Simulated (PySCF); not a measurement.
# C$_{3}$H$_{8}$AlBr: geometry relaxation

The run: geometry relaxation of C$_{3}$H$_{8}$AlBr, SMILES C[CH](C)[AlH][Br]. Method and program: PBE0-D3(BJ)/def2-SVP geometry optimisation, gas phase (PySCF 2.14.0).

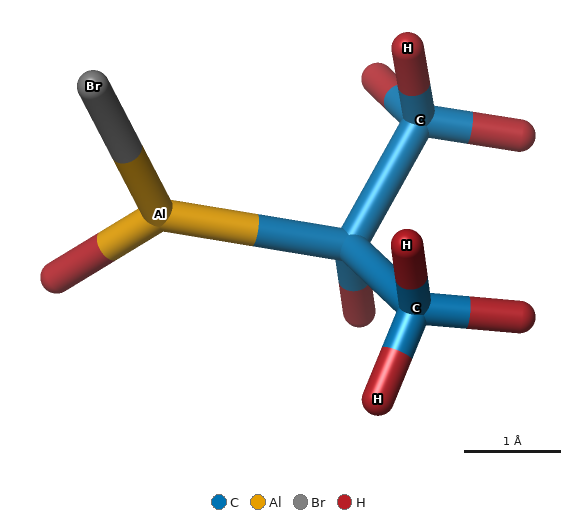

*The input geometry (stick view, seen at a tilt). Sticks mark near contacts.*

Input file
```
{"job": {"xc": "PBE0", "basis": "def2-SVP", "d3": "d3bj", "grid": 1, "shake": 0.01, "kind": "geom"}, "charge": 0, "multiplicity": 1}
C     -0.245260    -0.742340    -1.260940
C     -0.317230    -0.340510     0.226050
C     -0.983960     1.051200     0.365380
Al     1.558310    -0.367830     1.045780
Br     3.210040     0.940260     0.330600
H      0.096600    -1.731460    -1.397680
H      0.405440    -0.046590    -1.815190
H     -1.242790    -0.643550    -1.717690
H     -0.967770    -1.058850     0.755450
H     -0.343910     1.820650    -0.076940
H     -1.108080     1.307580     1.434540
H     -1.933710     1.077670    -0.106630
H      1.878140    -1.283110     2.206930
```

The first line tells a small driver script what to run in PySCF; the rest is the geometry in Å.

Hardware: 1 CPU thread, shared host.

Run as:
```bash
OMP_NUM_THREADS=1 python <driver script> task.json out
```

The program's output
```
step   0  E = -2934.74864435  max force = 0.036159
step   1  E = -2934.75645877  max force = 0.006148
step   2  E = -2934.75683582  max force = 0.002050
step   3  E = -2934.75688999  max force = 0.001580
step   4  E = -2934.75691908  max force = 0.000811
step   5  E = -2934.75692725  max force = 0.001059
step   6  E = -2934.75693302  max force = 0.000683
step   7  E = -2934.75694333  max force = 0.000276
optimisation converged
```

Trajectory as extended XYZ (Å, eV, eV/Å), 8 frames, from step=0 to step=7
```
13
Properties=species:S:1:pos:R:3:forces:R:3 step=0 energy=-79858.57823
C    -0.2453   -0.7423   -1.2609   -0.6269   1.8594   0.6200
C    -0.3172   -0.3405    0.2261    0.5292   0.5501  -0.2152
C    -0.9840    1.0512    0.3654    1.8202  -0.6232   1.1348
Al    1.5583   -0.3678    1.0458   -1.7247   0.0877  -0.6964
Br    3.2100    0.9403    0.3306    0.3165   0.4169  -0.2777
H     0.0966   -1.7315   -1.3977    0.5742  -1.6145  -0.3289
H     0.4054   -0.0466   -1.8152    0.1054  -0.0972  -0.0674
H    -1.2428   -0.6435   -1.7177   -0.0934  -0.1502  -0.1092
H    -0.9678   -1.0589    0.7554    0.2210  -0.1658   0.1026
H    -0.3439    1.8207   -0.0769    0.0294   0.2879  -0.1801
H    -1.1081    1.3076    1.4345   -0.1241   0.0770  -0.1689
H    -1.9337    1.0777   -0.1066   -1.3991   0.0555  -0.6903
H     1.8781   -1.2831    2.2069    0.3722  -0.6834   0.8767
13
Properties=species:S:1:pos:R:3:forces:R:3 step=1 energy=-79858.79087
C    -0.1984   -0.7291   -1.2868    0.1011  -0.3161   0.0076
C    -0.2964   -0.3467    0.1915    0.0021  -0.0441   0.1049
C    -0.9214    1.0440    0.3503   -0.1930  -0.0162  -0.0717
Al    1.4320   -0.3985    1.1577   -0.2549  -0.1772  -0.0997
Br    2.9679    1.0724    0.3866    0.0942   0.0382   0.0777
H     0.1512   -1.7729   -1.4409   -0.0692   0.2926   0.0425
H     0.4839   -0.0640   -1.8368    0.0959   0.0414  -0.0244
H    -1.1839   -0.6429   -1.7773   -0.0213  -0.0239  -0.0064
H    -0.9558   -1.0813    0.6955    0.0366   0.0354  -0.0179
H    -0.2777    1.8309   -0.0768   -0.0103  -0.0039  -0.0340
H    -1.0998    1.3057    1.4059   -0.0286   0.0324   0.0244
H    -1.9036    1.1011   -0.1697    0.2314   0.0105   0.1148
H     1.8066   -1.3375    2.3925    0.0161   0.1310  -0.1178
13
Properties=species:S:1:pos:R:3:forces:R:3 step=2 energy=-79858.80113
C    -0.1943   -0.7318   -1.2910    0.0236  -0.0392  -0.0252
C    -0.3032   -0.3460    0.1850   -0.0163   0.0836   0.0052
C    -0.9306    1.0443    0.3462   -0.0321  -0.0085  -0.0171
Al    1.4190   -0.3937    1.1322   -0.0545  -0.1054   0.0725
Br    3.0234    1.0735    0.4928   -0.0357   0.0169  -0.0573
H     0.1646   -1.7654   -1.4357    0.0016   0.0452   0.0103
H     0.4914   -0.0635   -1.8381    0.0080   0.0021   0.0035
H    -1.1784   -0.6590   -1.7884    0.0152  -0.0062  -0.0115
H    -0.9553   -1.0836    0.6904    0.0225   0.0026   0.0163
H    -0.2907    1.8290   -0.0911   -0.0040   0.0036  -0.0051
H    -1.1061    1.3146    1.4013    0.0063  -0.0052  -0.0036
H    -1.9086    1.1011   -0.1668    0.0303   0.0040   0.0177
H     1.7736   -1.3384    2.3548    0.0350   0.0065  -0.0056
13
Properties=species:S:1:pos:R:3:forces:R:3 step=3 energy=-79858.80261
C    -0.1809   -0.7302   -1.2864    0.0150   0.0606  -0.0141
C    -0.3108   -0.3482    0.1894   -0.0812   0.0490   0.0141
C    -0.9299    1.0461    0.3492    0.0338  -0.0052   0.0057
Al    1.4013   -0.4132    1.1407    0.0232   0.0040   0.0219
Br    2.9604    1.0803    0.4484    0.0055  -0.0154   0.0057
H     0.1794   -1.7608   -1.4261    0.0251  -0.0534  -0.0110
H     0.5179   -0.0621   -1.8189   -0.0173  -0.0058   0.0126
H    -1.1552   -0.6553   -1.8022    0.0146   0.0035  -0.0036
H    -0.9693   -1.0839    0.6879   -0.0257  -0.0058  -0.0111
H    -0.2815    1.8268   -0.0830    0.0045  -0.0028   0.0037
H    -1.1113    1.3166    1.4035    0.0124  -0.0093  -0.0111
H    -1.9012    1.1124   -0.1697   -0.0439  -0.0034  -0.0240
H     1.7858   -1.3472    2.3588    0.0339  -0.0159   0.0112
13
Properties=species:S:1:pos:R:3:forces:R:3 step=4 energy=-79858.80340
C    -0.1714   -0.7244   -1.2838    0.0301   0.0252   0.0051
C    -0.3197   -0.3463    0.1919   -0.0381   0.0129   0.0417
C    -0.9355    1.0489    0.3469    0.0159  -0.0017  -0.0035
Al    1.3925   -0.4226    1.1515   -0.0070   0.0037  -0.0264
Br    2.9519    1.0623    0.4412    0.0137  -0.0024   0.0239
H     0.1920   -1.7550   -1.4222    0.0118  -0.0291  -0.0099
H     0.5341   -0.0544   -1.8038   -0.0049   0.0020   0.0017
H    -1.1378   -0.6479   -1.8135    0.0007   0.0022   0.0003
H    -0.9857   -1.0816    0.6815   -0.0197   0.0008  -0.0223
H    -0.2811    1.8275   -0.0799    0.0025  -0.0021   0.0017
H    -1.1229    1.3186    1.3999    0.0030  -0.0013  -0.0032
H    -1.9034    1.1179   -0.1796   -0.0213  -0.0010  -0.0137
H     1.7919   -1.3618    2.3617    0.0132  -0.0092   0.0045
13
Properties=species:S:1:pos:R:3:forces:R:3 step=5 energy=-79858.80362
C    -0.1515   -0.7150   -1.2807    0.0255  -0.0153   0.0129
C    -0.3346   -0.3434    0.1936    0.0182  -0.0211   0.0545
C    -0.9452    1.0537    0.3399   -0.0041   0.0018  -0.0152
Al    1.3737   -0.4397    1.1661   -0.0145   0.0134  -0.0397
Br    2.9405    1.0436    0.4663    0.0060   0.0029   0.0175
H     0.2166   -1.7457   -1.4164   -0.0046   0.0042  -0.0043
H     0.5651   -0.0418   -1.7798    0.0072   0.0099  -0.0075
H    -1.1047   -0.6363   -1.8329   -0.0076   0.0002  -0.0011
H    -1.0142   -1.0792    0.6639   -0.0092   0.0095  -0.0207
H    -0.2797    1.8283   -0.0769   -0.0008  -0.0007   0.0027
H    -1.1450    1.3233    1.3901   -0.0073   0.0043   0.0043
H    -1.9057    1.1277   -0.2013    0.0063   0.0005   0.0008
H     1.7894   -1.3945    2.3598   -0.0152  -0.0097  -0.0043
13
Properties=species:S:1:pos:R:3:forces:R:3 step=6 energy=-79858.80378
C    -0.1392   -0.7097   -1.2790    0.0102  -0.0165   0.0039
C    -0.3409   -0.3415    0.1942    0.0230  -0.0182   0.0351
C    -0.9499    1.0566    0.3357   -0.0097   0.0024  -0.0145
Al    1.3625   -0.4488    1.1720    0.0050   0.0126  -0.0157
Br    2.9374    1.0348    0.4896   -0.0023   0.0029   0.0051
H     0.2302   -1.7404   -1.4136   -0.0062   0.0117  -0.0004
H     0.5832   -0.0349   -1.7679    0.0052   0.0061  -0.0045
H    -1.0858   -0.6297   -1.8425   -0.0037  -0.0003  -0.0022
H    -1.0282   -1.0773    0.6524   -0.0045   0.0060  -0.0096
H    -0.2786    1.8298   -0.0740   -0.0001   0.0012   0.0028
H    -1.1591    1.3259    1.3842   -0.0071   0.0010   0.0029
H    -1.9050    1.1328   -0.2147    0.0109   0.0017   0.0031
H     1.7783   -1.4166    2.3553   -0.0207  -0.0106  -0.0059
13
Properties=species:S:1:pos:R:3:forces:R:3 step=7 energy=-79858.80406
C    -0.1330   -0.7068   -1.2785   -0.0013  -0.0075  -0.0030
C    -0.3422   -0.3403    0.1944    0.0090  -0.0032   0.0109
C    -0.9516    1.0579    0.3339   -0.0064   0.0005  -0.0076
Al    1.3579   -0.4527    1.1741    0.0142   0.0071   0.0031
Br    2.9377    1.0313    0.5034   -0.0052   0.0006  -0.0007
H     0.2361   -1.7375   -1.4127   -0.0021   0.0072   0.0005
H     0.5918   -0.0315   -1.7636    0.0016   0.0017  -0.0002
H    -1.0772   -0.6260   -1.8461    0.0012   0.0001  -0.0015
H    -1.0331   -1.0761    0.6466   -0.0013   0.0017  -0.0001
H    -0.2779    1.8316   -0.0711    0.0011   0.0010   0.0029
H    -1.1670    1.3265    1.3814   -0.0042  -0.0021   0.0001
H    -1.9033    1.1349   -0.2219    0.0068   0.0015   0.0002
H     1.7665   -1.4302    2.3519   -0.0134  -0.0086  -0.0045
```

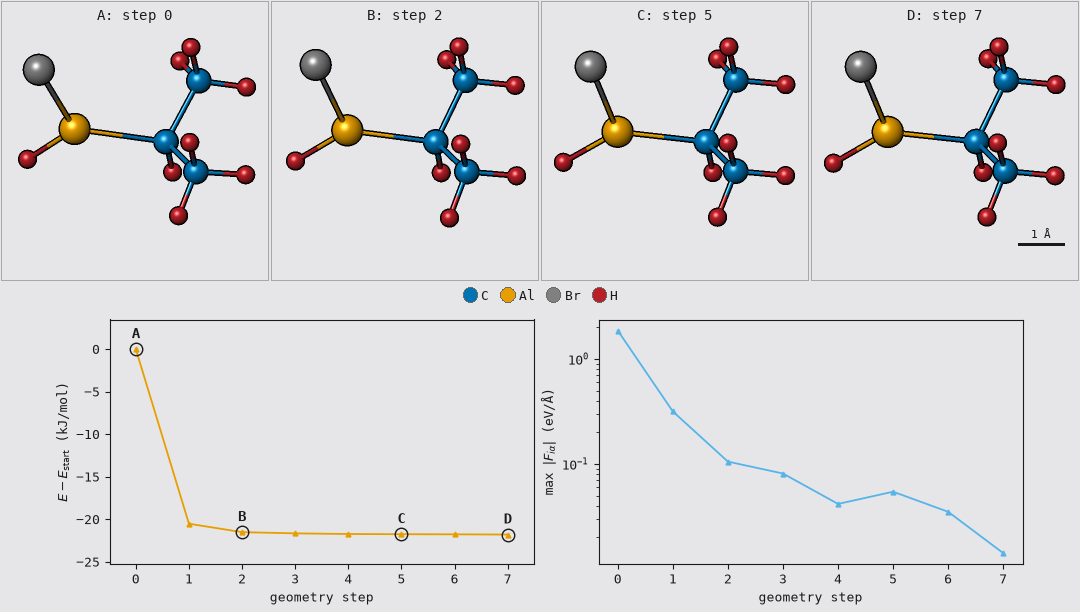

*Frames of the relaxation (ball-and-stick view, seen at a tilt) above the curves, on which the letters mark them (steps are counted from 0).*

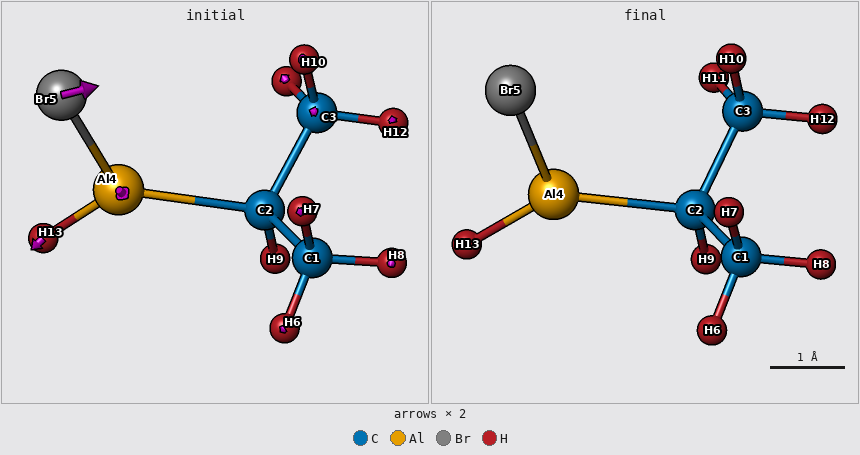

*Before (left) and after (right) the relaxation, at one scale (ball-and-stick view, seen at a tilt). The pink arrows give the displacements, magnified 2 times.*

After 7 geometry steps the energy has fallen by 21.8 kJ/mol. The largest force component goes from 1.9 to 0.014 eV/Å. The largest move after the best rigid fit is that of Br5, 0.28 Å. Largest moves by element: Br 0.28 Å, Al 0.13 Å, H 0.12 Å, C 0.06 Å. Distances before and after: C2–Al4 2.047 → 1.965 Å, Al4–H13 1.513 → 1.584 Å, C1–H6 1.055 → 1.103 Å, Al4–Br5 2.225 → 2.269 Å. Among the angles that change: C2–Al4–H13 120.6° → 129.0°, C2–Al4–Br5 122.9° → 114.7°, C2–C3–H11 110.1° → 112.7°. (Atoms are counted from 1 in the order of the input.)

Key numbers

```csv
quantity,value
outcome,converged
total energy,−2934.756943 hartree
dipole moment,1.95 D
point group,C1
wall time,59 s
peak memory,0.51 GiB
```

Hardware: one thread of Arm Neoverse V1. The machine was shared with other jobs.
